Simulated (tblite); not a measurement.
## Geometry relaxation, with input and output: C$_{5}$H$_{9}$BSSi (part 1 of 2)

The run: geometry relaxation of C$_{5}$H$_{9}$BSSi. Method and program: GFN2-xTB geometry optimisation, gas phase (tblite 0.8.0).

It belongs to a series of runs on one base structure; here: C replaced by Si.

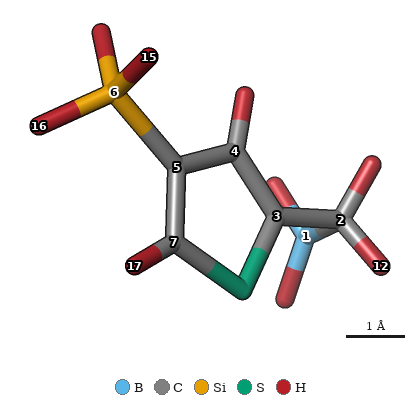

Fig. 1: The input geometry (stick view, seen at a tilt; atoms are numbered from 1 in the order of the input).

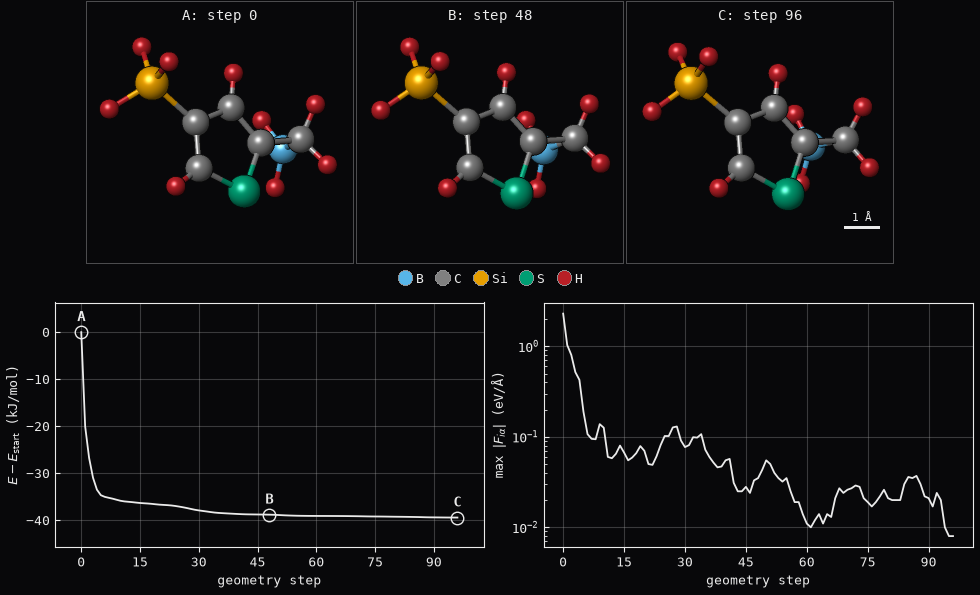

Fig. 2: Frames of the relaxation (ball-and-stick view, seen at a tilt) above the curves, on which the letters mark them (steps are counted from 0).

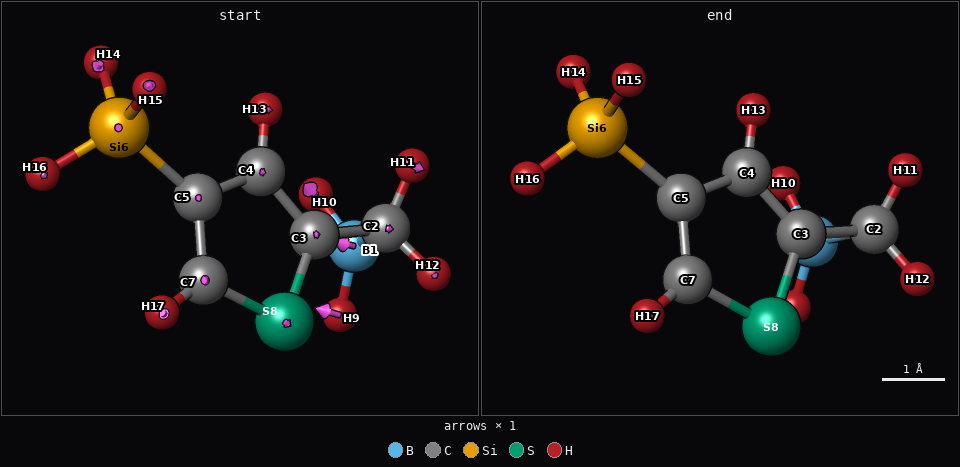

Fig. 3: Before (left) and after (right) the relaxation, at one scale (ball-and-stick view, seen at a tilt). The pink arrows give the displacements, at true length. The atom that moves furthest after the best rigid fit is H9 (0.53 Å). Largest moves by element: H 0.53 Å, B 0.47 Å, S 0.15 Å, C 0.15 Å, Si 0.11 Å. Distances before and after: C3–S8 1.674 → 1.741 Å, C7–S8 1.674 → 1.718 Å, C5–Si6 1.836 → 1.879 Å, C5–C7 1.389 → 1.363 Å. Among the angles that change: B1–C2–C3 109.2° → 87.0°, B1–C2–H11 109.3° → 117.9°, S8–C7–H17 126.1° → 119.0°. Over 96 geometry steps the energy falls by 39.4 kJ/mol. Largest force component: 2.3 eV/Å at the start, 0.008 eV/Å at the end. (Atoms are counted from 1 in the order of the input.)

The input that produced these results follows, with the program's output.

## Input file
```
{"job": {"kind": "relax", "xc": "GFN2-xTB", "basis": "xTB"}, "charge": 0, "multiplicity": 1}
B     -3.094900     0.200500     0.560200
C     -2.265300     0.456100    -0.773300
C     -0.877500    -0.123000    -0.613500
C      0.210400     0.537900    -0.075100
C      1.351800    -0.280700    -0.000700
Si     2.972800     0.318100     0.618700
C      1.162700    -1.555700    -0.519300
S     -0.431500    -1.685700    -1.013600
H     -3.504600    -0.889600     0.771200
H     -2.864500     0.861900     1.515100
H     -2.201400     1.541300    -0.959700
H     -2.781400    -0.032700    -1.618200
H      0.178500     1.555700     0.294100
H      2.761700     1.336300     1.656400
H      3.739600     0.914400    -0.486400
H      3.725300    -0.808000     1.205600
H      1.911300    -2.334900    -0.571400
```

The first line tells a small driver script what to run in tblite; the rest is the geometry in Å.

Command:
```bash
OMP_NUM_THREADS=1 python <driver script> task.json out
```

## Output
```
step      E/eV     max force
  0    -583.84870    2.899
  1    -584.05659    1.258
  2    -584.12556    0.918
  3    -584.16932    0.546
  4    -584.19570    0.498
  5    -584.20780    0.215
  6    -584.21147    0.140
  7    -584.21353    0.122
  8    -584.21548    0.102
  9    -584.21784    0.154
 10    -584.22008    0.141
 11    -584.22150    0.074
 12    -584.22232    0.071
 13    -584.22314    0.072
 14    -584.22411    0.093
 15    -584.22498    0.078
 16    -584.22560    0.056
 17    -584.22616    0.063
 18    -584.22691    0.072
 19    -584.22785    0.092
 20    -584.22867    0.071
 21    -584.22922    0.057
 22    -584.22973    0.053
 23    -584.23046    0.066
 24    -584.23156    0.114
 25    -584.23296    0.139
 26    -584.23449    0.121
 27    -584.23621    0.133
 28    -584.23813    0.132
 29    -584.23993    0.104
 30    -584.24135    0.089
 31    -584.24251    0.103
 32    -584.24369    0.106
 33    -584.24496    0.101
 34    -584.24606    0.109
 35    -584.24682    0.073
 36    -584.24736    0.077
 37    -584.24786    0.072
 38    -584.24835    0.053
 39    -584.24882    0.051
 40    -584.24927    0.057
 41    -584.24966    0.062
 42    -584.24994    0.043
 43    -584.25010    0.037
 44    -584.25021    0.026
 45    -584.25032    0.030
 46    -584.25045    0.026
 47    -584.25057    0.034
 48    -584.25072    0.037
 49    -584.25096    0.046
 50    -584.25133    0.059
 51    -584.25179    0.059
 52    -584.25222    0.042
 53    -584.25254    0.043
 54    -584.25281    0.041
 55    -584.25305    0.041
 56    -584.25322    0.028
 57    -584.25333    0.022
 58    -584.25342    0.021
 59    -584.25348    0.016
 60    -584.25352    0.013
 61    -584.25355    0.012
 62    -584.25357    0.013
 63    -584.25360    0.015
 64    -584.25364    0.014
 65    -584.25368    0.015
 66    -584.25373    0.016
 67    -584.25379    0.023
 68    -584.25387    0.030
 69    -584.25398    0.027
 70    -584.25409    0.027
 71    -584.25422    0.031
 72    -584.25438    0.035
 73    -584.25455    0.036
 74    -584.25468    0.024
 75    -584.25475    0.019
 76    -584.25480    0.019
 77    -584.25488    0.022
 78    -584.25500    0.030
 79    -584.25514    0.031
 80    -584.25525    0.024
 81    -584.25534    0.022
 82    -584.25543    0.023
 83    -584.25555    0.028
 84    -584.25568    0.036
 85    -584.25582    0.041
 86    -584.25599    0.038
 87    -584.25621    0.038
 88    -584.25645    0.031
 89    -584.25661    0.025
 90    -584.25669    0.022
 91    -584.25677    0.021
 92    -584.25688    0.029
 93    -584.25697    0.023
 94    -584.25704    0.011
 95    -584.25707    0.010
 96    -584.25709    0.009
```

## Trajectory as extended XYZ (Å, eV, eV/Å), 28 of the 97 frames kept, from step=0 to step=96
```
17
Properties=species:S:1:pos:R:3:forces:R:3 step=0 energy=-583.84870
B    -3.0949    0.2005    0.5602    1.1750  -0.7810   0.7670
C    -2.2653    0.4561   -0.7733   -0.5330  -0.0070  -0.2420
C    -0.8775   -0.1230   -0.6135    0.0060   2.0080   0.7680
C     0.2104    0.5379   -0.0751   -0.6090  -0.3050  -0.0290
C     1.3518   -0.2807   -0.0007    0.0810  -0.6470  -0.3950
Si    2.9728    0.3181    0.6187    1.0380   0.2770   0.4710
C     1.1627   -1.5557   -0.5193    0.7750   1.5060   0.8620
S    -0.4315   -1.6857   -1.0136   -1.3150  -2.2960  -1.1840
H    -3.5046   -0.8896    0.7712   -0.2570   0.3740  -0.2280
H    -2.8645    0.8619    1.5151   -0.3640   0.1000  -0.3800
H    -2.2014    1.5413   -0.9597    0.2210  -0.4340  -0.1740
H    -2.7814   -0.0327   -1.6182    0.3890   0.2500   0.1130
H     0.1785    1.5557    0.2941    0.0140  -0.2720  -0.1550
H     2.7617    1.3363    1.6564   -0.0080  -0.0390  -0.0580
H     3.7396    0.9144   -0.4864   -0.0170  -0.0390   0.0580
H     3.7253   -0.8080    1.2056   -0.0860   0.1350  -0.1140
H     1.9113   -2.3349   -0.5714   -0.5110   0.1700  -0.0810
17
Properties=species:S:1:pos:R:3:forces:R:3 step=4 energy=-584.19570
B    -2.9930    0.1427    0.6020    0.1660  -0.0970   0.0530
C    -2.2860    0.4590   -0.7698    0.2370  -0.0800  -0.0910
C    -0.8954   -0.0944   -0.5974    0.1110  -0.2950   0.0270
C     0.1922    0.5248   -0.0649   -0.0280  -0.0290   0.0120
C     1.3703   -0.2713   -0.0062   -0.1720  -0.0390  -0.0440
Si    3.0233    0.3342    0.6404   -0.1870  -0.0290  -0.0870
C     1.1494   -1.5175   -0.5018   -0.1930  -0.0020  -0.0630
S    -0.4821   -1.7461   -1.0494    0.1230   0.4260   0.2260
H    -3.5329   -0.8774    0.7563   -0.0640  -0.0970  -0.0100
H    -2.8900    0.8807    1.4981    0.0050   0.0890   0.0370
H    -2.1910    1.5237   -0.9778   -0.0070   0.0560  -0.0370
H    -2.7565   -0.0226   -1.6248    0.0040  -0.0230  -0.0590
H     0.1805    1.5424    0.2850   -0.0680   0.0170  -0.0150
H     2.7611    1.3415    1.6603    0.0240   0.0930   0.0920
H     3.7462    0.9157   -0.4866    0.1320   0.0590  -0.0390
H     3.7294   -0.8077    1.2030    0.1260  -0.0780   0.0480
H     1.8674   -2.3155   -0.5765   -0.2090   0.0280  -0.0490
17
Properties=species:S:1:pos:R:3:forces:R:3 step=7 energy=-584.21353
B    -2.9691    0.1292    0.6092   -0.0120   0.0070  -0.0430
C    -2.2745    0.4542   -0.7741   -0.0240  -0.0020  -0.0060
C    -0.8930   -0.1040   -0.5925   -0.0010   0.0950   0.0360
C     0.1895    0.5241   -0.0610    0.0050   0.0510   0.0310
C     1.3638   -0.2693   -0.0072    0.0000   0.0020   0.0340
Si    3.0177    0.3337    0.6378   -0.0030  -0.0040  -0.0010
C     1.1365   -1.5139   -0.5038    0.0020   0.0210   0.0060
S    -0.4844   -1.7326   -1.0414   -0.0760  -0.0720   0.0030
H    -3.5387   -0.8817    0.7537    0.0630  -0.0120   0.0020
H    -2.8918    0.8876    1.4969    0.0520  -0.0320  -0.0310
H    -2.1891    1.5228   -0.9822    0.0260  -0.0440   0.0050
H    -2.7520   -0.0234   -1.6295    0.0350  -0.0290  -0.0030
H     0.1745    1.5422    0.2827   -0.0690   0.0570   0.0090
H     2.7635    1.3473    1.6658    0.0360  -0.0200  -0.0220
H     3.7561    0.9194   -0.4873    0.0360  -0.0020   0.0610
H     3.7378   -0.8105    1.2046    0.0120   0.0590  -0.0270
H     1.8462   -2.3132   -0.5816   -0.0820  -0.0740  -0.0510
17
Properties=species:S:1:pos:R:3:forces:R:3 step=11 energy=-584.22150
B    -2.9612    0.1239    0.6032   -0.0240   0.0050   0.0000
C    -2.2727    0.4509   -0.7786   -0.0580   0.0390  -0.0020
C    -0.8928   -0.0960   -0.5832   -0.0570  -0.0460  -0.0110
C     0.1876    0.5345   -0.0518   -0.0290  -0.0390  -0.0060
C     1.3579   -0.2685   -0.0008    0.0140   0.0090  -0.0200
Si    3.0142    0.3334    0.6355    0.0600   0.0220   0.0170
C     1.1250   -1.5107   -0.5046   -0.0420  -0.0190   0.0280
S    -0.5004   -1.7299   -1.0298   -0.0080   0.0450   0.0290
H    -3.5241   -0.8891    0.7529    0.0500  -0.0270   0.0010
H    -2.8774    0.8828    1.4885    0.0440  -0.0200  -0.0030
H    -2.1831    1.5164   -0.9850   -0.0290   0.0580  -0.0360
H    -2.7405   -0.0328   -1.6347    0.0220  -0.0170  -0.0260
H     0.1546    1.5567    0.2845    0.0340  -0.0310   0.0110
H     2.7739    1.3466    1.6643   -0.0010   0.0060   0.0050
H     3.7721    0.9217   -0.4728    0.0100   0.0090   0.0010
H     3.7476   -0.7991    1.1994    0.0170  -0.0190   0.0020
H     1.8123   -2.3288   -0.5970   -0.0030   0.0240   0.0100
17
Properties=species:S:1:pos:R:3:forces:R:3 step=14 energy=-584.22411
B    -2.9617    0.1230    0.6005    0.0170   0.0020  -0.0160
C    -2.2804    0.4558   -0.7814    0.0420   0.0050  -0.0510
C    -0.9007   -0.0957   -0.5798    0.0070   0.0610   0.0570
C     0.1832    0.5328   -0.0495    0.0070   0.0070   0.0020
C     1.3579   -0.2669   -0.0012   -0.0340  -0.0030  -0.0030
Si    3.0202    0.3355    0.6369   -0.0800  -0.0380  -0.0270
C     1.1170   -1.5110   -0.5000    0.0180   0.0190   0.0190
S    -0.5084   -1.7269   -1.0234   -0.0160  -0.0360   0.0060
H    -3.5117   -0.8956    0.7529    0.0280  -0.0350   0.0030
H    -2.8661    0.8783    1.4859    0.0250   0.0000   0.0300
H    -2.1861    1.5214   -0.9913   -0.0510   0.0010  -0.0290
H    -2.7341   -0.0374   -1.6399   -0.0260   0.0290  -0.0170
H     0.1533    1.5560    0.2865    0.0220  -0.0450   0.0010
H     2.7771    1.3473    1.6647   -0.0030   0.0190   0.0230
H     3.7789    0.9240   -0.4683    0.0210   0.0210  -0.0270
H     3.7531   -0.7980    1.1979    0.0170  -0.0270   0.0090
H     1.8015   -2.3305   -0.6003    0.0070   0.0200   0.0210
17
Properties=species:S:1:pos:R:3:forces:R:3 step=18 energy=-584.22691
B    -2.9555    0.1212    0.5945    0.0550  -0.0200   0.0130
C    -2.2844    0.4620   -0.7919   -0.0360  -0.0010   0.0210
C    -0.9088   -0.0896   -0.5690    0.0020  -0.0380  -0.0520
C     0.1796    0.5340   -0.0450   -0.0100   0.0090   0.0100
C     1.3522   -0.2667   -0.0002    0.0070  -0.0060   0.0230
Si    3.0163    0.3328    0.6343    0.0460   0.0210   0.0120
C     1.1073   -1.5108   -0.4939   -0.0220  -0.0280  -0.0200
S    -0.5210   -1.7265   -1.0114    0.0010   0.0330   0.0300
H    -3.4886   -0.9082    0.7526    0.0390   0.0220  -0.0130
H    -2.8474    0.8707    1.4864    0.0040  -0.0260  -0.0200
H    -2.2001    1.5273   -1.0057   -0.0070  -0.0010  -0.0150
H    -2.7320   -0.0362   -1.6506   -0.0160   0.0180  -0.0100
H     0.1558    1.5538    0.2917    0.0120   0.0660   0.0250
H     2.7808    1.3483    1.6667   -0.0060  -0.0420  -0.0330
H     3.7880    0.9287   -0.4648   -0.0510  -0.0240   0.0250
H     3.7602   -0.7990    1.1957   -0.0420   0.0220  -0.0240
H     1.7905   -2.3298   -0.5992    0.0230  -0.0050   0.0280
17
Properties=species:S:1:pos:R:3:forces:R:3 step=21 energy=-584.22922
B    -2.9374    0.1154    0.5912    0.0200  -0.0110   0.0030
C    -2.2902    0.4670   -0.8010   -0.0060   0.0110  -0.0060
C    -0.9145   -0.0841   -0.5648   -0.0090   0.0190  -0.0500
C     0.1761    0.5380   -0.0389   -0.0130   0.0030   0.0010
C     1.3461   -0.2682    0.0046   -0.0060   0.0190   0.0040
Si    3.0142    0.3308    0.6322   -0.0040   0.0020   0.0050
C     1.0981   -1.5122   -0.4903    0.0090   0.0160   0.0360
S    -0.5330   -1.7258   -0.9973    0.0200   0.0390   0.0000
H    -3.4609   -0.9172    0.7500    0.0290  -0.0200  -0.0070
H    -2.8299    0.8605    1.4855    0.0230   0.0000  -0.0060
H    -2.2161    1.5312   -1.0220    0.0450   0.0200   0.0280
H    -2.7355   -0.0294   -1.6619   -0.0040  -0.0340   0.0160
H     0.1613    1.5597    0.3000   -0.0140  -0.0140  -0.0170
H     2.7821    1.3431    1.6644   -0.0190  -0.0050   0.0080
H     3.7875    0.9298   -0.4603   -0.0360  -0.0090  -0.0260
H     3.7593   -0.7981    1.1902   -0.0200  -0.0240  -0.0050
H     1.7860   -2.3285   -0.5913   -0.0160  -0.0110   0.0160
17
Properties=species:S:1:pos:R:3:forces:R:3 step=25 energy=-584.23296
B    -2.9018    0.1030    0.5861   -0.0170   0.0180  -0.0240
C    -2.2992    0.4789   -0.8176    0.0720  -0.0110   0.0000
C    -0.9228   -0.0676   -0.5746    0.0260  -0.0100   0.0770
C     0.1662    0.5458   -0.0323    0.0440   0.0450  -0.0470
C     1.3343   -0.2621    0.0156   -0.0110  -0.0160   0.0090
Si    3.0084    0.3282    0.6314   -0.0360  -0.0110   0.0100
C     1.0864   -1.5096   -0.4713   -0.0270   0.0250   0.0150
S    -0.5442   -1.7143   -0.9796   -0.0110  -0.0940  -0.1020
H    -3.4047   -0.9397    0.7432    0.0360  -0.0300   0.0040
H    -2.7927    0.8443    1.4821    0.0350   0.0060   0.0170
H    -2.2235    1.5438   -1.0354   -0.0140  -0.0170   0.0060
H    -2.7433   -0.0305   -1.6721    0.0040   0.0400   0.0190
H     0.1625    1.5672    0.3061   -0.0450   0.0160  -0.0260
H     2.7760    1.3337    1.6655   -0.0070   0.0410   0.0540
H     3.7712    0.9278   -0.4649   -0.0080   0.0080  -0.0500
H     3.7490   -0.8069    1.1793    0.0000  -0.0350   0.0040
H     1.7712   -2.3299   -0.5713   -0.0390   0.0250   0.0310
17
Properties=species:S:1:pos:R:3:forces:R:3 step=28 energy=-584.23813
B    -2.8504    0.0868    0.5761   -0.0090   0.0100   0.0240
C    -2.3004    0.4934   -0.8399   -0.0390  -0.0120   0.0750
C    -0.9295   -0.0494   -0.5786   -0.0240  -0.1300   0.0030
C     0.1577    0.5635   -0.0313   -0.0080  -0.0280  -0.0350
C     1.3152   -0.2546    0.0339    0.0230  -0.0170  -0.0050
Si    2.9949    0.3238    0.6325    0.0750   0.0510   0.0470
C     1.0631   -1.5038   -0.4426   -0.0580  -0.0490  -0.0520
S    -0.5605   -1.7073   -0.9701    0.0000   0.0590  -0.0460
H    -3.3159   -0.9766    0.7336    0.0540   0.0460   0.0000
H    -2.7326    0.8216    1.4791    0.0200  -0.0290  -0.0170
H    -2.2346    1.5589   -1.0529   -0.0230  -0.0200  -0.0120
H    -2.7533   -0.0252   -1.6835    0.0510   0.0720  -0.0160
H     0.1546    1.5830    0.3095   -0.0410   0.0500  -0.0420
H     2.7662    1.3263    1.6760    0.0350  -0.0070   0.0010
H     3.7439    0.9251   -0.4796   -0.0470  -0.0260   0.0420
H     3.7327   -0.8252    1.1637   -0.0190   0.0300  -0.0140
H     1.7418   -2.3282   -0.5359    0.0110   0.0000   0.0490
17
Properties=species:S:1:pos:R:3:forces:R:3 step=32 energy=-584.24369
B    -2.8031    0.0737    0.5713    0.0330  -0.0010   0.0050
C    -2.3073    0.5062   -0.8507   -0.0010   0.0120  -0.0460
C    -0.9409   -0.0445   -0.5809   -0.0080   0.0770  -0.0050
C     0.1477    0.5741   -0.0359   -0.0260  -0.0240   0.0180
C     1.2999   -0.2502    0.0479   -0.0280   0.0060  -0.0200
Si    2.9872    0.3251    0.6412   -0.0990  -0.0370  -0.0130
C     1.0386   -1.5020   -0.4225    0.0640   0.0180  -0.0170
S    -0.5750   -1.6968   -0.9746    0.0120  -0.0460  -0.0110
H    -3.2241   -1.0051    0.7259   -0.0130  -0.0200   0.0270
H    -2.6722    0.7977    1.4771    0.0100   0.0250   0.0480
H    -2.2469    1.5700   -1.0676    0.0080   0.0200   0.0400
H    -2.7546   -0.0074   -1.6975   -0.0150   0.0020  -0.0360
H     0.1385    1.5986    0.2986   -0.0200  -0.0520  -0.0680
H     2.7644    1.3205    1.6892    0.0490   0.0170   0.0250
H     3.7089    0.9189   -0.4882    0.0100   0.0170   0.0190
H     3.7145   -0.8385    1.1480    0.0230   0.0180   0.0180
H     1.7175   -2.3282   -0.4913    0.0010  -0.0330   0.0160
17
Properties=species:S:1:pos:R:3:forces:R:3 step=36 energy=-584.24736
B    -2.7743    0.0675    0.5726    0.0050  -0.0050  -0.0090
C    -2.3119    0.5129   -0.8587    0.0000   0.0030  -0.0070
C    -0.9491   -0.0413   -0.5879    0.0010  -0.0600  -0.0480
C     0.1376    0.5735   -0.0383   -0.0090   0.0040  -0.0400
C     1.2884   -0.2489    0.0507   -0.0030  -0.0080   0.0140
Si    2.9710    0.3233    0.6469    0.0430   0.0190   0.0150
C     1.0348   -1.5013   -0.4210   -0.0340  -0.0190   0.0040
S    -0.5769   -1.6958   -0.9825   -0.0080  -0.0240   0.0060
H    -3.1827   -1.0176    0.7286   -0.0010   0.0120   0.0230
H    -2.6421    0.7902    1.4833    0.0140  -0.0130  -0.0260
H    -2.2499    1.5786   -1.0637    0.0000   0.0230   0.0220
H    -2.7568    0.0057   -1.7109   -0.0460   0.0090   0.0100
H     0.1234    1.6015    0.2764    0.0150   0.0280   0.0120
H     2.7761    1.3203    1.7005    0.0150  -0.0060   0.0050
H     3.6899    0.9174   -0.4850    0.0040   0.0180   0.0190
H     3.7084   -0.8385    1.1441    0.0040   0.0100   0.0180
H     1.7071   -2.3354   -0.4648   -0.0010   0.0090  -0.0180
17
Properties=species:S:1:pos:R:3:forces:R:3 step=39 energy=-584.24882
B    -2.7630    0.0649    0.5713   -0.0010  -0.0100  -0.0060
C    -2.3127    0.5158   -0.8639   -0.0180  -0.0220   0.0350
C    -0.9515   -0.0461   -0.5980   -0.0010   0.0270  -0.0190
C     0.1329    0.5736   -0.0462    0.0170  -0.0170  -0.0160
C     1.2832   -0.2497    0.0530    0.0130   0.0000  -0.0090
Si    2.9682    0.3241    0.6508   -0.0020  -0.0010  -0.0020
C     1.0307   -1.5030   -0.4192   -0.0050  -0.0050   0.0300
S    -0.5783   -1.7028   -0.9863   -0.0090   0.0470   0.0180
H    -3.1696   -1.0205    0.7344    0.0070   0.0220  -0.0010
H    -2.6291    0.7867    1.4828    0.0220  -0.0080  -0.0340
H    -2.2504    1.5852   -1.0568    0.0070  -0.0450  -0.0050
H    -2.7667    0.0125   -1.7141   -0.0300   0.0380   0.0160
H     0.1201    1.6040    0.2678   -0.0040  -0.0440  -0.0190
H     2.7837    1.3204    1.7068   -0.0030  -0.0070   0.0030
H     3.6844    0.9211   -0.4813    0.0040   0.0150   0.0150
H     3.7075   -0.8371    1.1470   -0.0010   0.0070   0.0120
H     1.7038   -2.3368   -0.4580    0.0030   0.0050  -0.0160
```

The GFN2-xTB geometry optimisation behind this (17 atoms in its input) took 0.57 s (wall time) on one thread of Intel Xeon 6975P-C, with a peak memory of 0.18 GiB. The host was shared with other jobs.
